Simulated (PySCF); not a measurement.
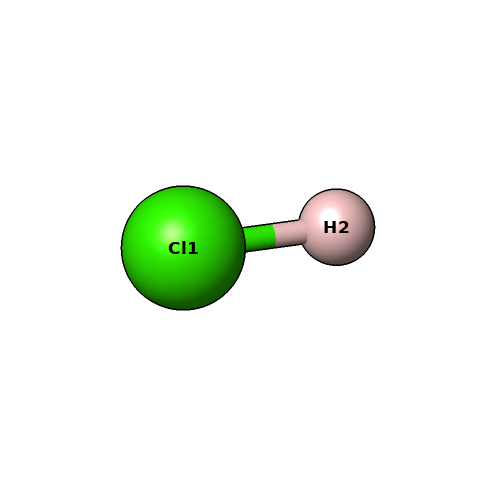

Numbered structure. The geometry was computed by an optimisation with PBE0-D4/def2-TZVP. No frequency run is at hand to confirm it as a minimum.

Which atoms are bonded, and how long are the bonds?

```
  bond  length (Å)
Cl1–H2       1.279
```

Run time: the PBE0-D4/def2-TZVP relaxation behind this (2 atoms in its input) took 1.6 s (wall time) on 4 threads of Arm Neoverse V2. The host was shared, so the time is rough.
